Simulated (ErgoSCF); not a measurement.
**AlH3F− (SMILES [H][Al-]([H])([H])[F]): levels of theory compared**

Aim: a comparison of 5 runs (HF/def2-SVP, B3LYP/3-21G, B3LYP/cc-pVDZ, PBE0/def2-SVP, BLYP/cc-pVTZ) of AlH3F−. 

The calculation is run with ErgoSCF 3.8.

### Step 1. The system as given

The species is AlH3F− (5 atoms), meant as a singlet with charge -1. SMILES: `[H][Al-]([H])([H])[F]`. The shape comes from GFN2-xTB, which is rough for such elements, and wasn't checked as a minimum.

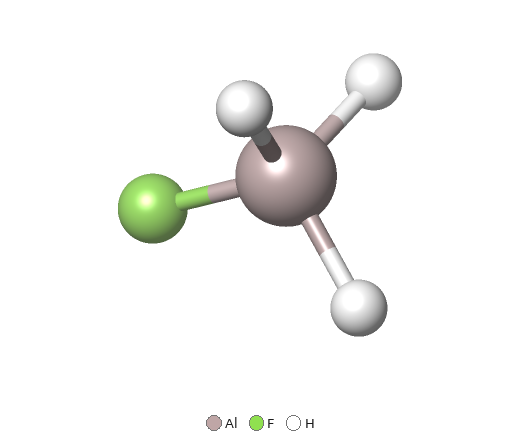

The structure, seen from a chosen angle (aluminium light grey, fluorine green, hydrogen white).

### Step 2. A single-point energy at HF/def2-SVP (run 1)

Contents of mol.xyz:

```xyz
5
AlFH3
Al    -0.000570     0.000210    -0.037540
F      0.011440    -0.019350     1.657940
H      1.529880     0.011490    -0.550320
H     -0.774560     1.332620    -0.519830
H     -0.766190    -1.324970    -0.550240
```

Contents of job.ego:

```
# AlFH3
set_nthreads(1)
molecule "mol.xyz"
basis = "def2-SVP"
scf.output_mulliken_pop = 1
scf.use_diagonalization = 1
charge = -1
tmpdir = "."
scf.max_number_of_iterations = 120
run "HF"
```

The basis set def2-SVP is read from a file made from the Basis Set Exchange's data (not shown).

Launch:

```bash
$ ergo job.ego
```

The log of the run:

```text
[...]
INSC SCF_general constructor, number of basis functions: 47
[...]
INSC Energy   1 =       -147.93579226881
[...]
INDE E_LUMO =          0.33743510401
[...]
INSC Energy  16 =       -343.02714502265  ( diff     -0.000000000007844 )
[...]
RESC CONVERGED after  16 iterations.
RESC FINAL ENERGY:       -343.02714502265
[...]
INSC SCF: dipole_moment_x [atomic units] =      -0.00349413
INSC SCF: dipole_moment_y [atomic units] =       0.00335416
INSC SCF: dipole_moment_z [atomic units] =      -0.36265168
[...]
```

Run time: 4.2 s. Hardware: 1 thread of Arm Neoverse V2, shared host; peak memory 0.26 GiB.

### Step 3. The energy at B3LYP/3-21G (run 2)

Contents of job.ego:

```
set_nthreads("env")
molecule_inline Angstrom
Al      -0.000570       0.000210      -0.037540
F        0.011440      -0.019350       1.657940
H        1.529880       0.011490      -0.550320
H       -0.774560       1.332620      -0.519830
H       -0.766190      -1.324970      -0.550240
EOF
XC.radint = 1e-11
XC.angint = 41
scf.use_diagonalization = 1
XC.sparse_mode = 0
charge = -1
basis = "3-21G"
scf.max_number_of_iterations = 120
tmpdir = "."
scf.output_mulliken_pop = 1
run "B3LYP-G"
```

The basis set 3-21G is read from a file made from the Basis Set Exchange's data (not shown).

Launch:

```bash
$ ergo job.ego
```

The log of the run:

```text
[...]
INDF Weighted mixed functional:
[...]
INSC Energy   1 =       -226.49565451072
[...]
INDE E_LUMO =          0.23341328519
[...]
INSC Energy  15 =       -342.28457316798  ( diff     -0.000000000000114 )
[...]
RESC CONVERGED after  15 iterations.
RESC FINAL ENERGY:       -342.28457316798
[...]
INSC SCF: dipole_moment_x [atomic units] =      -0.00280848
INSC SCF: dipole_moment_y [atomic units] =       0.00266638
INSC SCF: dipole_moment_z [atomic units] =      -0.28923462
[...]
```

Wall time 2.1 s (1 thread of Arm Neoverse V2, shared host); peak memory 0.26 GiB.

Run 3 isn't shown in full; the table further down has it.

### Step 4. A single-point energy at PBE0/def2-SVP (run 4)

Contents of job.ego:

```
# PBE0 on AlFH3
set_nthreads(1)
molecule_inline
Al  -0.00107714   0.00039684  -0.07094032
F    0.02161847  -0.03656620   3.13305253
H    2.89105420   0.02171295  -1.03995408
H   -1.46370627   2.51828683  -0.98233633
H   -1.44788926  -2.50383042  -1.03980290
EOF
tmpdir = "."
scf.output_mulliken_pop = 1
XC.sparse_mode = 0
scf.max_number_of_iterations = 120
XC.radint = 1e-11
basis = "def2-SVP"
charge = -1
XC.angint = 41
scf.use_diagonalization = 1
run "PBE0"
```

The basis set def2-SVP is read from a file made from the Basis Set Exchange's data (not shown).

Launch:

```bash
$ ergo job.ego
```

The log of the run:

```text
[...]
INDF Weighted mixed functional:
[...]
INSC Energy   1 =       -153.69233154905
[...]
INDE E_LUMO =          0.23543749338
[...]
INSC Energy  15 =       -343.79525504486  ( diff     -0.000000000001933 )
[...]
RESC CONVERGED after  15 iterations.
RESC FINAL ENERGY:       -343.79525504486
[...]
INSC SCF: dipole_moment_x [atomic units] =      -0.00279819
INSC SCF: dipole_moment_y [atomic units] =       0.00266089
INSC SCF: dipole_moment_z [atomic units] =      -0.29193499
[...]
```

It took 5.7 s on 1 thread of Arm Neoverse V2, shared host; peak memory 0.26 GiB.

### Step 5. A single-point energy at BLYP/cc-pVTZ (run 5)

Contents of job.ego:

```
# AlFH3, BLYP
set_nthreads("env")
molecule_inline
Al    -0.00107714     0.00039684    -0.07094032
F      0.02161847    -0.03656620     3.13305253
H      2.89105420     0.02171295    -1.03995408
H     -1.46370627     2.51828683    -0.98233633
H     -1.44788926    -2.50383042    -1.03980290
EOF
charge = -1
scf.max_number_of_iterations = 120
XC.angint = 41
basis = "cc-pVTZ"
tmpdir = "."
XC.sparse_mode = 0
scf.output_mulliken_pop = 1
scf.use_diagonalization = 1
XC.radint = 1e-11
run "BLYP"
```

The basis set cc-pVTZ is read from a file made from the Basis Set Exchange's data (not shown).

Launch:

```bash
$ ergo job.ego
```

The log of the run:

```text
[...]
INDF Weighted mixed functional:
[...]
INSC Energy   1 =        -76.60130776557
[...]
INDE E_LUMO =          0.18444585235
[...]
INSC Energy  14 =       -344.21031953606  ( diff     -0.000000000001307 )
[...]
RESC CONVERGED after  14 iterations.
RESC FINAL ENERGY:       -344.21031953606
[...]
INSC SCF: dipole_moment_x [atomic units] =      -0.00234760
INSC SCF: dipole_moment_y [atomic units] =       0.00220342
INSC SCF: dipole_moment_z [atomic units] =      -0.24792183
[...]
```

Run time: 53 s. Hardware: 1 thread of Arm Neoverse V2, shared host; peak memory 0.29 GiB.

### Step 6. The series

| run | level | integration grid | radint | energy (Eh) | wall time |
| --- | --- | --- | --- | --- | --- |
| 1 | HF/def2-SVP | – | – | -343.027145 | 4.2 s |
| 2 | B3LYP/3-21G | Turbo | 1e-11 | -342.284573 | 2.1 s |
| 3 | B3LYP/cc-pVDZ | Turbo | 1e-11 | -344.193720 | 12 s |
| 4 | PBE0/def2-SVP | Turbo | 1e-11 | -343.795255 | 5.7 s |
| 5 | BLYP/cc-pVTZ | Turbo | 1e-11 | -344.210320 | 53 s |

### Step 7. Outcome

```
           quantity          value
run 5: total energy  -344.21032 Eh
```

In words: Totals of different functionals can't be ranked against each other. All runs together took 77 s, the longest 53 s.
